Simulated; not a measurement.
# Single-point calculation of GdO (part 1 of 2)

- system: GdO (4 atoms in the cell)
- method: DFT PBEsol+U, scalar-relativistic, plane waves, PAW, Ueff = 6 eV on Gd atom 1 f; Ueff = 6 eV on Gd atom 3 f, spin-polarised

The structure was built on a prototype by a generator; it need not be a known phase. It belongs to a series of runs on one base structure; here: natural orbitals of the symmetric run, filled by rank. Figures and captions count atoms from 1; the log counts them from 0 in places.

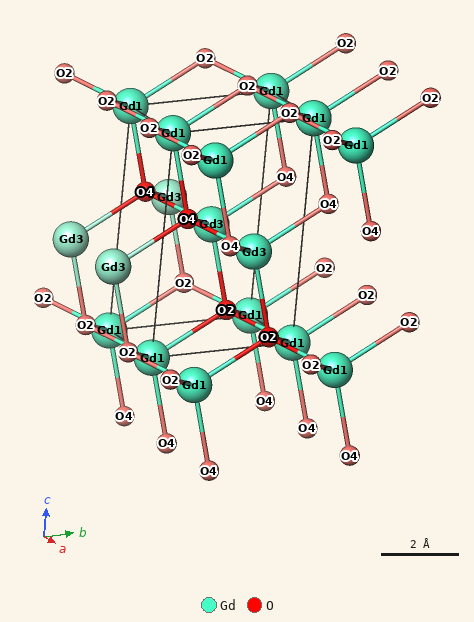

Figure 1. The structure (ball-and-stick view of the reduced cell, repeated 2 × 1 × 1, seen slightly off an axis; neighbours outside the cell are drawn fainter; atoms are numbered from 1 in the order of the input). An atom can appear more than once, as a periodic image. Near neighbours in the periodic cell (some may lie outside the picture): Gd has 4 O at 2.34 Å; O has 4 Gd at 2.34 Å.

The input:
```yaml
crystal:
  lattice:
    - [0.0, 2.7, 2.7]
    - [2.7, 0.0, 2.7]
    - [5.4, 5.4, 0.0]
  atoms:
    - { symbol: Gd, position: [0.0, 0.0, 0.0], spin: 7.0 }
    - { symbol: O, position: [0.25, 0.25, 0.125] }
    - { symbol: Gd, position: [0.0, 0.0, 0.5], spin: -7.0 }
    - { symbol: O, position: [0.25, 0.25, 0.625] }
basis:
  ecutwfc: 420
  ecutrho_ratio: 4
kpoints:
  mp_grid: { grid: [6, 6, 6] }
hamiltonian:
  xc: pbesol
  hubbard:
    sites:
      - { site: 0, l: f, u_eff: 6.0, starting_ns: [{ spin: up, occupation_matrix: s0up }, { spin: down, occupation_matrix: s0down }] }
      - { site: 2, l: f, u_eff: 6.0, starting_ns: [{ spin: up, occupation_matrix: s2up }, { spin: down, occupation_matrix: s2down }] }
    occupation_matrices:
      s0up:
        matrix:
          - [0.97, 0.0, 0.0, 0.0, 0.0, 0.0, 0.0]
          - [0.0, 0.97, 0.0, 0.0, 0.0, 0.0, 0.0]
          - [0.0, 0.0, 0.97, 0.0, 0.0, 0.0, 0.0]
          - [0.0, 0.0, 0.0, 0.97, 0.0, 0.0, 0.0]
          - [0.0, 0.0, 0.0, 0.0, 0.97, 0.0, 0.0]
          - [0.0, 0.0, 0.0, 0.0, 0.0, 0.97, 0.0]
          - [0.0, 0.0, 0.0, 0.0, 0.0, 0.0, 0.97]
      s0down:
        matrix:
          - [0.02, 0.0, 0.0, 0.0, 0.0, 0.0, 0.0]
          - [0.0, 0.02, 0.0, 0.0, 0.0, 0.0, 0.0]
          - [0.0, 0.0, 0.02, 0.0, 0.0, 0.0, 0.0]
          - [0.0, 0.0, 0.0, 0.02, 0.0, 0.0, 0.0]
          - [0.0, 0.0, 0.0, 0.0, 0.02, 0.0, 0.0]
          - [0.0, 0.0, 0.0, 0.0, 0.0, 0.02, 0.0]
          - [0.0, 0.0, 0.0, 0.0, 0.0, 0.0, 0.02]
      s2up:
        matrix:
          - [0.02, 0.0, 0.0, 0.0, 0.0, 0.0, 0.0]
          - [0.0, 0.02, 0.0, 0.0, 0.0, 0.0, 0.0]
          - [0.0, 0.0, 0.02, 0.0, 0.0, 0.0, 0.0]
          - [0.0, 0.0, 0.0, 0.02, 0.0, 0.0, 0.0]
          - [0.0, 0.0, 0.0, 0.0, 0.02, 0.0, 0.0]
          - [0.0, 0.0, 0.0, 0.0, 0.0, 0.02, 0.0]
          - [0.0, 0.0, 0.0, 0.0, 0.0, 0.0, 0.02]
      s2down:
        matrix:
          - [0.97, 0.0, 0.0, 0.0, 0.0, 0.0, 0.0]
          - [0.0, 0.97, 0.0, 0.0, 0.0, 0.0, 0.0]
          - [0.0, 0.0, 0.97, 0.0, 0.0, 0.0, 0.0]
          - [0.0, 0.0, 0.0, 0.97, 0.0, 0.0, 0.0]
          - [0.0, 0.0, 0.0, 0.0, 0.97, 0.0, 0.0]
          - [0.0, 0.0, 0.0, 0.0, 0.0, 0.97, 0.0]
          - [0.0, 0.0, 0.0, 0.0, 0.0, 0.0, 0.97]
    ns_hold: { iters: 10 }
scf:
  occupations: { method: gaussian, width: 0.05 }
  lower_state_search: "off"
  max_iter: 150
output:
  forces: true
  stress: true
  eigenvalues: true
  populations: true
  hubbard: { sites: [{ site: 0, l: f }, { site: 2, l: f }] }
  write_density: true
  write_potential: true
  elf: true
  volumetric_format: npy
magnetization:
  spin_polarized: true
```

Run on 4 threads of Arm Neoverse V2, 24 GiB of memory available, shared host.

Command:
```bash
dft run input.yaml --threads 4 --pin off --max-ram 6144MiB --backend cpu --events-out ev --progress --plain --runs-dir out
```

Output:
```
Gd: projections on atomic orbitals take those of the free atom [Kr 4d10] 4f7 5s2 5p6 5d1 6s2, of charge +0.00 (hamiltonian.pseudopotentials.projection_atoms); the dataset's partial waves leave at most 2.5e-4 of an orbital's norm unspanned inside its sphere
O: projections on atomic orbitals take those of the free atom [He] 2s2 2p4, of charge +0.00 (hamiltonian.pseudopotentials.projection_atoms); the dataset's partial waves leave at most 1.9e-8 of an orbital's norm unspanned inside its sphere
Engine: dft, aarch64-unknown-linux-gnu
Pseudopotentials: kind: paw
Pseudopotential: Gd, paw, valence charge 18, recommended cutoff 420 eV (normal), Gd.paw
Pseudopotential: O, paw, valence charge 6, recommended cutoff 420 eV (normal), O.paw
Functional definition: PBEsol
  exchange = pbesol_x
  correlation = pbesol_c
Crystal: 4 atoms, lattice volume = 78.732 Å³
Basis set: ecut = 420 eV, 1527 PW (Γ), exchange–correlation on 54×54×108 points (8 copies of the dense FFT grid, shifted against one another)
Bands: 38, of which v1, the nominal top of the filled ones, is band 24 counted from 1 (23 counted from 0)
Symmetry: 6 space group operations
Space group: R3m (ITA 160), of the structure as read, at distance tolerance 4.3e-5 Å
Magnetic group: BNS 160.68 (UNI 1298), of the structure as read, at distance tolerance 4.3e-5 Å
k-points: 32 of 216 (time reversal used)
Non-local potential: Gd, projectors of the file, l = 0: 3, l = 1: 2, l = 2: 2, l = 3: 3
Non-local potential: O, projectors of the file, l = 0: 2, l = 1: 2, l = 2: 1
PAW form: soft (Blöchl's): semilocal exchange-correlation on the pseudo side does not see the compensation charge
PAW frozen core: Gd, regenerated for the run's functional, and the local potential with it (the file was generated under x = pbe(κ = 0.804, μ = 0.2195149727645171), c = pbe(β = 0.06672455060314922))
PAW frozen core: O, regenerated for the run's functional, and the local potential with it (the file was generated under x = pbe(κ = 0.804, μ = 0.2195149727645171), c = pbe(β = 0.06672455060314922))
PAW one-centre angular grid: Gd, 590 points (default); XC on 64 Gauss nodes
PAW one-centre angular grid: O, 110 points (default); XC on 64 Gauss nodes
Initial density: superposition of atomic densities (chi_scale 0.1, normalization cell, long waves kept (reshape's long-wave potential 0.00 eV rms))
Starting moments: Σ|m| = 14 μB on 2 of 4 sites
Starting magnetic order: antiferromagnet; a translation exchanges its spin sublattices: spin-degenerate at every k-point
Initial wavefunctions: pseudopotential atomic-orbital guess
Functional: x = pbesol(κ = 0.804, μ = 0.12345679012345678), c = pbesol(β = 0.046)
SCF iter   1: F=—  HF=-19577.308394 eV  |F-HF|=—  |Δ(HF+E_count)|=         —  Δρ=2.46e-1 (↑2.46e-1 ↓2.46e-1)  dr2=5.53e0  dr2_m=4.19e1  M=0.000 μB ∫|m|=15.127 μB  β_m=1.00  ethr=3.10e-3  ⟨swp⟩=5.5  Hψ=4414  notcnv=0
preconditioner: auto → Resta (q_TF=auto, 2.512 Å⁻¹)  ε∞=5.3  [insulator: Δε(μ)=0.059 eV  Ē_g=13.337 eV  σ=0.050 eV  W_gap=0.59  n_scr=22 (ndim 8)  ℏωp=27.8 eV  f_vac=0.000  D(μ)=1.52/eV (n_scr^D=2)  ε∞_Penn≈5.3]
spin=Collinear: Resta preconditioning applied to the charge; magnetization (m = ρ↑ − ρ↓) channel mixes plain (no charge-response kernel on spin).
SCF iter   2: F=—  HF=-19569.362237 eV  |F-HF|=—  |Δ(HF+E_count)|=    7.95e0  Δρ=2.73e-2 (↑2.73e-2 ↓2.73e-2)  dr2=4.93e-1  dr2_m=3.05e-1  M=0.000 μB ∫|m|=15.195 μB  β_m=1.00  ethr=3.10e-3  ⟨swp⟩=3.0  Hψ=2788  notcnv=0  defer=138
preconditioner: auto → Kerker (q_TF=auto, 2.512 Å⁻¹)  [metal: Δε(μ)=0.013 eV  Ē_g=13.802 eV  σ=0.050 eV  W_gap=0.14  n_scr=22 (ndim 8)  ℏωp=27.8 eV  f_vac=0.000  D(μ)=1.49/eV (n_scr^D=2)]
spin=Collinear: Kerker preconditioning applied to the charge; magnetization (m = ρ↑ − ρ↓) channel mixes plain (no charge-response kernel on spin).
SCF iter   3: F=—  HF=-19575.744783 eV  |F-HF|=—  |Δ(HF+E_count)|=    6.38e0  Δρ=1.13e-2 (↑1.13e-2 ↓1.13e-2)  dr2=2.38e-1  dr2_m=1.13e-2  M=0.000 μB ∫|m|=15.335 μB  β_m=1.00  ethr=1.03e-3  ⟨swp⟩=2.3  Hψ=2504  notcnv=0  defer=154
SCF iter   4: F=—  HF=-19579.510297 eV  |F-HF|=—  |Δ(HF+E_count)|=    3.77e0  Δρ=4.50e-3 (↑4.50e-3 ↓4.50e-3)  dr2=5.93e-2  dr2_m=3.06e-3  M=0.000 μB ∫|m|=15.414 μB  β_m=0.30  ethr=4.97e-4  ⟨swp⟩=3.7  Hψ=2650  notcnv=0  defer=153
Mixer restart at iter 4: flushing history
spin-set hold released at iteration 4 (site moments contracting): the magnetisation degrees of freedom join the quasi-Newton model from the next iteration; the mixer history was flushed
SCF iter   5: F=—  HF=-19581.221989 eV  |F-HF|=—  |Δ(HF+E_count)|=    1.71e0  Δρ=3.83e-3 (↑3.83e-3 ↓3.83e-3)  dr2=4.19e-2  dr2_m=3.56e-3  M=0.000 μB ∫|m|=15.420 μB  β_m=0.65  ethr=1.24e-4  ⟨swp⟩=3.4  Hψ=2461  notcnv=0  defer=162
SCF iter   6: F=—  HF=-19582.868901 eV  |F-HF|=—  |Δ(HF+E_count)|=    1.65e0  Δρ=2.30e-3 (↑2.30e-3 ↓2.30e-3)  dr2=9.37e-3  dr2_m=2.07e-3  M=0.000 μB ∫|m|=15.437 μB  β_m=0.68  ethr=8.73e-5  ⟨swp⟩=4.1  Hψ=2764  notcnv=0  defer=240
SCF iter   7: F=—  HF=-19582.868792 eV  |F-HF|=—  |Δ(HF+E_count)|=   1.09e-4  Δρ=9.67e-4 (↑9.67e-4 ↓9.67e-4)  dr2=3.91e-3  dr2_m=1.35e-4  M=0.000 μB ∫|m|=15.439 μB  β_m=0.76  ethr=1.95e-5  ⟨swp⟩=3.1  Hψ=1938  notcnv=0  defer=268
SCF iter   8: F=—  HF=-19582.869412 eV  |F-HF|=—  |Δ(HF+E_count)|=   6.19e-4  Δρ=6.39e-4 (↑6.39e-4 ↓6.39e-4)  dr2=1.77e-3  dr2_m=4.14e-5  M=0.000 μB ∫|m|=15.441 μB  β_m=0.84  ethr=8.14e-6  ⟨swp⟩=3.0  Hψ=1643  notcnv=0  defer=271
SCF iter   9: F=—  HF=-19582.869773 eV  |F-HF|=—  |Δ(HF+E_count)|=   3.61e-4  Δρ=3.44e-4 (↑3.44e-4 ↓3.44e-4)  dr2=4.05e-4  dr2_m=5.06e-6  M=0.000 μB ∫|m|=15.440 μB  β_m=0.86  ethr=3.68e-6  ⟨swp⟩=2.0  Hψ=1218  notcnv=0  defer=271
SCF iter  10: F=—  HF=-19582.869848 eV  |F-HF|=—  |Δ(HF+E_count)|=   7.46e-5  Δρ=1.94e-4 (↑1.94e-4 ↓1.94e-4)  dr2=1.18e-4  dr2_m=4.00e-7  M=0.000 μB ∫|m|=15.440 μB  β_m=0.81  ethr=8.44e-7  ⟨swp⟩=2.0  Hψ=1464  notcnv=0  defer=271
SCF iter  11: F=—  HF=-19582.869852 eV  |F-HF|=—  |Δ(HF+E_count)|=   4.74e-6  Δρ=1.99e-5 (↑1.99e-5 ↓1.99e-5)  dr2=1.32e-6  dr2_m=2.90e-8  M=0.000 μB ∫|m|=15.439 μB  β_m=0.81  ethr=2.46e-7  ⟨swp⟩=2.0  Hψ=1313  notcnv=0  defer=271
Mixer restart at iter 11: flushing history
SCF iter  12: F=—  HF=-19582.869893 eV  |F-HF|=—  |Δ(HF+E_count)|=         —  Δρ=1.69e-5 (↑1.69e-5 ↓1.69e-5)  dr2=9.81e-7  dr2_m=3.44e-8  M=0.000 μB ∫|m|=15.439 μB  β_m=0.81  ethr=2.76e-9  ⟨swp⟩=2.3  Hψ=1873  notcnv=0  defer=271
SCF iter  13: F=—  HF=-19582.914333 eV  |F-HF|=—  |Δ(HF+E_count)|=   4.44e-2  Δρ=5.47e-5 (↑5.47e-5 ↓5.47e-5)  dr2=4.11e-6  dr2_m=1.00e-6  M=0.000 μB ∫|m|=15.440 μB  β_m=0.91  ethr=2.04e-9  ⟨swp⟩=4.0  Hψ=2802  notcnv=0  defer=271
SCF iter  14: F=—  HF=-19582.915992 eV  |F-HF|=—  |Δ(HF+E_count)|=   1.66e-3  Δρ=5.04e-5 (↑5.04e-5 ↓5.04e-5)  dr2=5.66e-6  dr2_m=1.88e-7  M=0.000 μB ∫|m|=15.441 μB  β_m=0.77  ethr=2.04e-9  ⟨swp⟩=3.3  Hψ=2536  notcnv=0  defer=271
SCF iter  15: F=—  HF=-19582.915997 eV  |F-HF|=—  |Δ(HF+E_count)|=   4.27e-6  Δρ=1.11e-5 (↑1.11e-5 ↓1.11e-5)  dr2=2.43e-7  dr2_m=3.35e-8  M=0.000 μB ∫|m|=15.441 μB  β_m=0.83  ethr=2.04e-9  ⟨swp⟩=3.2  Hψ=1834  notcnv=0  defer=271
SCF iter  16: F=-19582.915997 eV  HF=-19582.915997 eV  |F-HF|=1.63e-8  |Δ(HF+E_count)|=   3.81e-8  Δρ=2.79e-6 (↑2.79e-6 ↓2.79e-6)  dr2=2.00e-8  dr2_m=7.49e-10  M=0.000 μB ∫|m|=15.441 μB  ethr=2.08e-10  ⟨swp⟩=19.4  Hψ=10545  notcnv=0
SCF 1 converged in 16 iterations: F = -19582.915997 eV  dr2 = 2.00e-8
  greatest PAW one-centre occupation: 0.999 electrons in one spin orbital (limit 2), on the Gd atom at site 2 (counted from 0), in its partial waves of l = 0
```

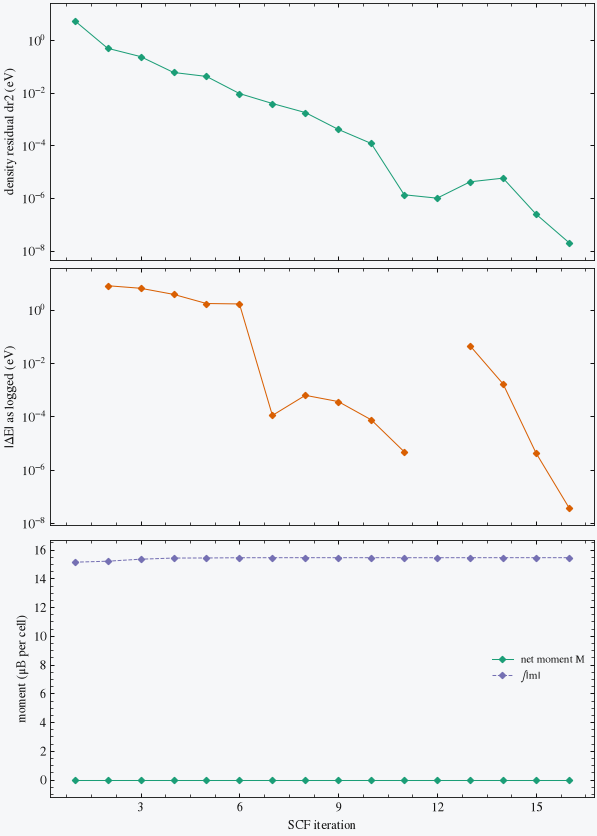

Figure 2. Convergence of the self-consistent field: density residual dr2, size of the energy change and magnetic moment against the SCF iteration. The residual comes down, with one marked jump up, by a factor of about 4, at step 13. The net moment stays at 0.0 μB per cell.

```
SCF converged after 16 iterations
Magnetization: 0.0000 μB (24.0000 up, 24.0000 down)
Absolute magnetization: 15.4424 μB (∫|ρ↑−ρ↓|, with the PAW one-centre terms)
Spin contamination: 7.8123 ħ² per cell (⟨S²⟩ above its minimum at these occupations)
Per-site moments (μB) at R_I (Å): [(6.9422067679627935, 0.9645357934649187), (-0.005614075388460594, 0.9645357934649187), (-6.942206767962797, 0.9645357934649185), (0.005614075388460163, 0.9645357934649185)]
Free energy (F): -19582.915997 eV
Harris-Foulkes:  -19582.915997 eV  (|F-HF|=1.63e-8)
Internal energy: -19582.915996 eV  (E = F + TS)
E sigma→0 (E₀):  -19582.915996 eV
Entropy (-TS):   -0.000001 eV (-0.000 meV/atom)
Fermi energy:    12.465143 eV
--- Per-component energies (eV) ---
  E_band       = -110.032313
  E_kinetic    = 1157.733503
  E_local      = -4966.508949  (includes V_loc(G=0)·N_el)
  E_nonlocal   = 673.860147
  E_hartree    = 2019.690103
  E_xc         = -611.264827
  E_vxc        = -694.635289  (∫ρ·V_xc dr)
  E_hubbard    = 0.244869  (on-site DFT+U / exact-exchange correction)
  E_vhub       = -41.698957  (the Hubbard potential's part of the band-sum identity)
  E_paw        = -12994.805598  (= ΣΔE_a)
  E_vpaw       = -278.177970  (= ΣTr[D̂ρ^β])
  E_aug_tail   = 0.004814  (compensation charges beyond the density's cutoff)
  E_ewald      = -4863.262976
  E_core_change = 1.392917  (= ΣΔE_core)
  E_smearing   = -0.000001  (= −TS)
  E_closure    = -0.000000  (closes the sum)
  Σ components = -19582.915997   (vs F -19582.915997, Δ=0.00e0)
--- Specified on-site occupations, and those of the state reported ---
  electrons in the specified blocks: 13.8600 specified, 14.0629 found
  site 0 (l=f) ↑: largest change of an orbital's occupation 0.0297; electrons 6.7900 specified, 6.9951 found; spectral distance 0.0776
  site 2 (l=f) ↓: largest change of an orbital's occupation 0.0297; electrons 6.7900 specified, 6.9951 found; spectral distance 0.0776
  site 0 (l=f) ↓: largest change of an orbital's occupation 0.0172; electrons 0.1400 specified, 0.0363 found; spectral distance 0.0411
  site 2 (l=f) ↑: largest change of an orbital's occupation 0.0172; electrons 0.1400 specified, 0.0363 found; spectral distance 0.0411
```

Time and hardware: the run behind this (4 atoms in its input) needed 5.2 s (wall time) on 4 threads of Arm Neoverse V2. The machine was shared, so the time is rough. The program was a development build.
